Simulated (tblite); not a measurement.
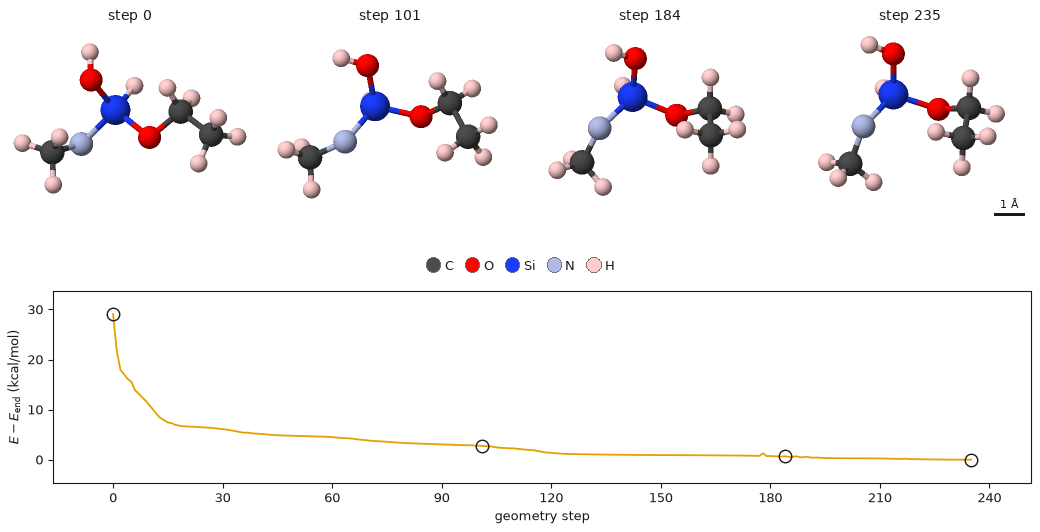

Frames of a relaxation of C₃H₁₀NO₂Si (multiplicity 2), marked on the history of the run. A ball-and-stick model, seen at a tilt.

The calculation used GFN2-xTB geometry optimisation, gas phase (tblite 0.8.0). 

Question: Describe the path.

Answer: An H atom moves most after the best rigid fit: 2.18 Å. Largest moves by element: H 2.18 Å, N 1.70 Å, O 1.40 Å, C 0.95 Å, Si 0.54 Å. Some distances before and after: O–Si 1.722 → 1.626 Å, N–Si 1.781 → 1.707 Å, O–Si 1.694 → 1.628 Å, C–N 1.456 → 1.392 Å. Among the angles between lasting bonds that change: Si–N–C 107.0° → 131.1°, C–O–Si 106.3° → 128.4°, O–Si–H 111.0° → 99.6°. Groups turn about C–N by about 165°, N–Si by about 155°, O–Si by about 110°. Over 235 geometry steps the energy falls by 29.1 kcal/mol. From step 0 to 101: the N atom moves most (1.48 Å), energy −26.3 kcal/mol. From step 101 to 184: an H atom moves most (1.18 Å), energy −2.08 kcal/mol. From step 184 to 235: an H atom moves most (0.84 Å), energy −0.68 kcal/mol.

```tsv
step	E − E(0), kcal/mol
0	0.00
1	-7.34
2	-11.09
3	-12.04
4	-12.96
5	-13.54
6	-15.20
7	-15.90
8	-16.64
9	-17.37
10	-18.23
22	-22.50
34	-23.47
46	-24.23
57	-24.46
69	-25.15
81	-25.78
93	-26.12
105	-26.63
117	-27.44
128	-27.99
140	-28.11
152	-28.16
164	-28.21
176	-28.32
188	-28.58
199	-28.79
211	-28.85
223	-29.02
235	-29.08
```

Timing: the GFN2-xTB geometry optimisation behind this (17 atoms in its input) needed 1.4 s on one thread of Arm Neoverse V2, with a peak memory of 0.18 GiB. The host was shared, so the time is rough.
